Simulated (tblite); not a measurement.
# Frequency calculation of C$_{4}$H$_{8}$Si (charge +1)

System: C$_{4}$H$_{8}$Si, charge +1, multiplicity 2, SMILES [SiH3][C+]1[CH]CC1.
Method: GFN2-xTB harmonic vibrations, gas phase (tblite 0.8.0).

It belongs to a series of runs on one base structure; here: electron removed.

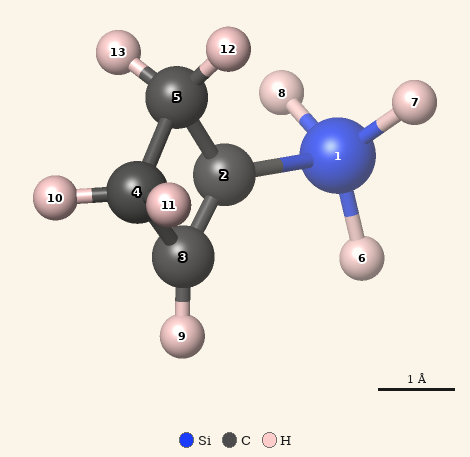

Fig. 1: The structure as given in the input (ball-and-stick view, seen at a tilt; atoms are numbered from 1 in the order of the input). Bond lengths as drawn: C–C 1.33 to 1.55 Å, C–H 1.07 to 1.09 Å, C–Si 1.96 Å and H–Si 1.46 to 1.47 Å.

### The input
```
{"job": {"kind": "ir", "xc": "GFN2-xTB", "basis": "xTB"}, "charge": 1, "multiplicity": 2}
Si     2.177361     0.014230     0.192508
C      0.252179     0.021316    -0.193679
C     -0.509443    -0.776509    -0.932954
C     -1.719481    -0.277989    -0.173179
C     -0.819645     0.750628     0.553826
H      2.676918    -1.027561    -0.697579
H      2.296792    -0.248625     1.621594
H      2.396102     1.415690    -0.193908
H     -0.385923    -1.505144    -1.707603
H     -2.445040     0.187550    -0.843741
H     -2.181153    -1.021767     0.471162
H     -0.760369     0.688660     1.637326
H     -0.982686     1.780008     0.248499
```

The first line tells a small driver script what to run in tblite; the rest is the geometry in Å.

Hardware: 1 CPU thread, shared host.

Launch command:
```bash
OMP_NUM_THREADS=1 python <driver script> task.json out
```

### Log
```
mode    cm-1     km/mol
  1      25.1      0.32
  2     121.0      3.56
  3     177.6      0.86
  4     320.5      2.39
  5     374.8      7.90
  6     395.4      3.62
  7     434.3     45.54
  8     668.1    210.74
  9     691.7     66.15
 10     725.2    167.71
 11     741.6    237.58
 12     778.3     20.27
 13     798.9      6.45
 14     897.2     49.37
 15     923.6     17.04
 16     953.9      3.05
 17     990.0      0.67
 18    1045.8     28.87
 19    1075.2      5.95
 20    1103.4      4.60
 21    1148.9      6.18
 22    1176.9      5.96
 23    1352.2      3.77
 24    1413.7     18.16
 25    1555.5     34.52
 26    2212.9     96.02
 27    2329.3     76.34
 28    2343.7    169.06
 29    2947.8     45.53
 30    3022.1      2.56
 31    3034.6      2.49
 32    3040.8      1.06
 33    3175.1      7.46
```

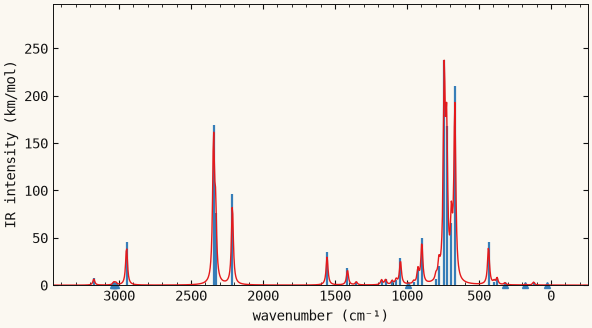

Fig. 2: Harmonic infrared spectrum, unscaled: sticks (degenerate modes added up, dark ones marked on the axis) with a Lorentzian envelope of 16 cm⁻¹ full width, scaled to the tallest stick. 33 modes from 25 to 3175 cm⁻¹, none imaginary. The strongest line is at 742 cm⁻¹ (238 km/mol).

### Summary

```tsv
quantity	value
outcome	converged
total energy	−376.3130 eV
zero-point energy	60.0350 kcal/mol
peak memory	0.17 GiB
```

Run time: the GFN2-xTB harmonic vibrations run behind this (13 atoms in its input) took 0.29 s (wall time) on one thread of Arm Neoverse V1. The machine was shared with other jobs.
